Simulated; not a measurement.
## Electronic structure of ClFGaH···H2O in real space

The calculation's input:

```
crystal:
  periodic: [false, false, false]
  atoms:
    - { symbol: Ga, position_ang: [0.0, 0.0, 0.0] }
    - { symbol: O, position_ang: [0.0, 0.0, 2.14] }
    - { symbol: H, position_ang: [-0.9095, -0.2814, 2.4771] }
    - { symbol: Cl, position_ang: [1.9398, 0.0, -1.12] }
    - { symbol: H, position_ang: [-1.3596, 0.0, -0.785] }
    - { symbol: F, position_ang: [0.4265, 1.8494, 0.6306] }
    - { symbol: H, position_ang: [0.2831, 1.2277, 1.7126] }
basis:
  gaussian: { orbitals: def2-SVP }
hamiltonian:
  xc: revpbe
  dispersion: d4
relax:
  f_tol: 0.15
  max_steps: 25
  restrain:
    - { distance: [0, 5], at: 1.7, k: 30.0 }
    - { distance: [6, 1], at: 1.01, k: 30.0 }
    - { distance: [0, 1], at: 2.99, k: 30.0 }
    - { distance: [6, 5], at: 2.12, k: 30.0 }
output:
  orbitals: {}
```

Launched as:

```sh
dft run input.yaml --threads 2 --pin off --max-ram 3072MiB --backend cpu --events-out ev --progress --plain --runs-dir out
```

The fields are those of the run's last geometry, not of the input's.

Not at a stationary point (largest force 1.3 eV/Å).

These are results of RKS revPBE-D4/def2-SVP, not measurements.

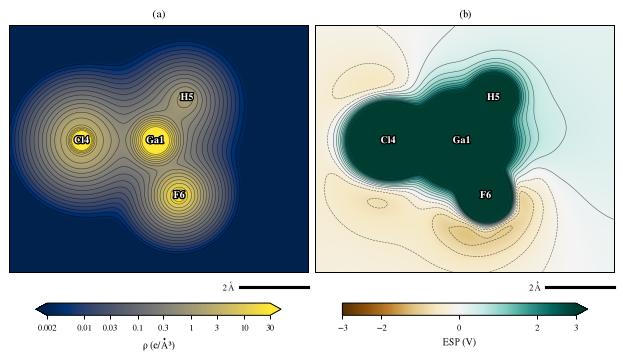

Figure 1. (a) electron density; (b) molecular electrostatic potential on the plane of atoms Cl4, Ga1 and F6.

What does the map show?

Answer. The plane passes through Ga, Cl, H and F nuclei. Ga–F (1.74 Å): ρ is about 0.85 e/Å³ halfway. Ga–Cl (2.17 Å): ρ at the midpoint is about 0.66 e/Å³. Ga–H (1.56 Å): ρ is about 1 e/Å³ halfway. Outside the dense part of the complex the potential is most negative (−1.2 V) near F6.

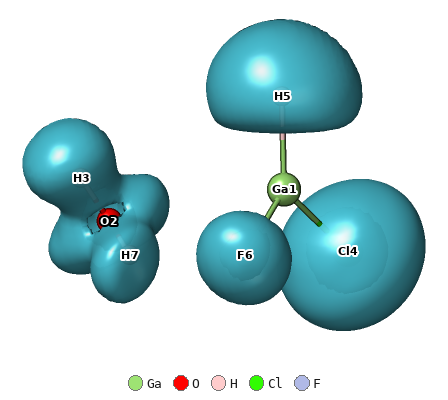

Figure 2. Isosurface of the ELF at 0.75 (cyan), seen at a tilt. Core shells and regions of very low density are left out.

Where are the electrons localised?

Answer. At this value the surface marks out one region around a hydrogen nucleus, one region wrapped around Cl (its valence shell), one region wrapped around F (its valence shell) and one joined region spread over several atoms (H, O), in which their bonds and any lone pairs are merged. Along the contacts the grid gives the following. Ga1···O2 (2.97 Å): the ELF dips to about 0.05 between them. Ga–F (1.74 Å): the ELF peaks at about 0.85 in the valence shell of F, 0.5 Å from its nucleus, and is about 0.15 at the midpoint.

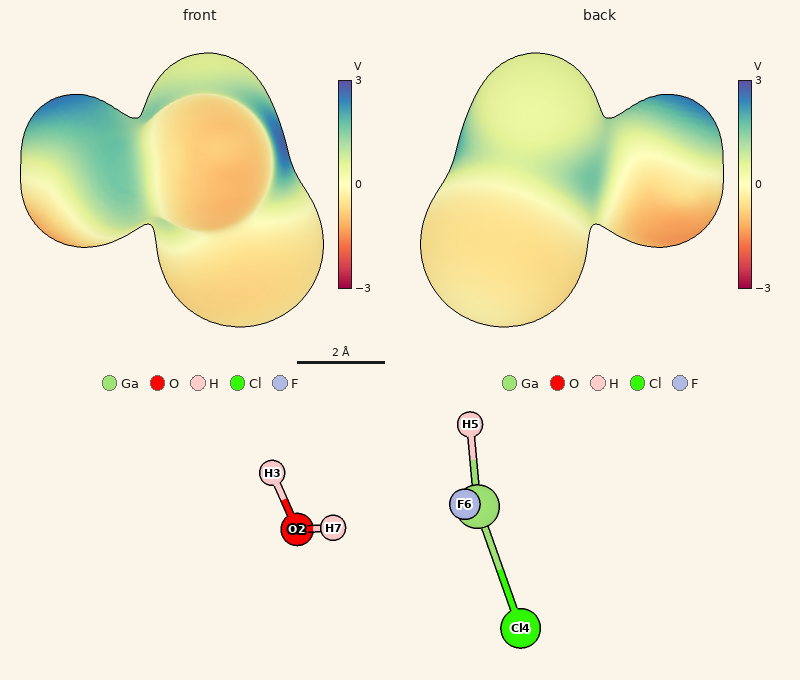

Figure 3. The electrostatic potential painted on the density surface at 0.002 e/bohr³, seen from the front and from behind; red is negative and blue positive. The bare structure is drawn below in the same view.

Where is the surface potential most negative and most positive?

Answer. The most negative region (about −1.3 V) lies over O2, the most positive (about +2.6 V) over Ga1 and H3. O2 is a likely acceptor of a hydrogen bond.

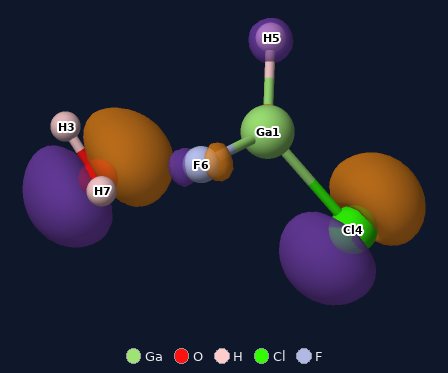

Figure 4. One frontier orbital at ±0.15 Å⁻³ᐟ² (orange and purple are the two phases), seen across its widest extent.

Which orbital is it: HOMO or LUMO?

Answer. The HOMO, at −7.32 eV. It lies mainly on O2 (about 55 %) and Cl4 (about 30 %); largely a combination of lone pairs on O2 and Cl4.

Timing: the revPBE-D4/def2-SVP relaxation behind this (7 atoms in its input) took 18 s of wall time on 2 threads of Arm Neoverse V1, with a peak memory of 0.15 GiB. The host was shared, so the time is rough. The program was a development build.
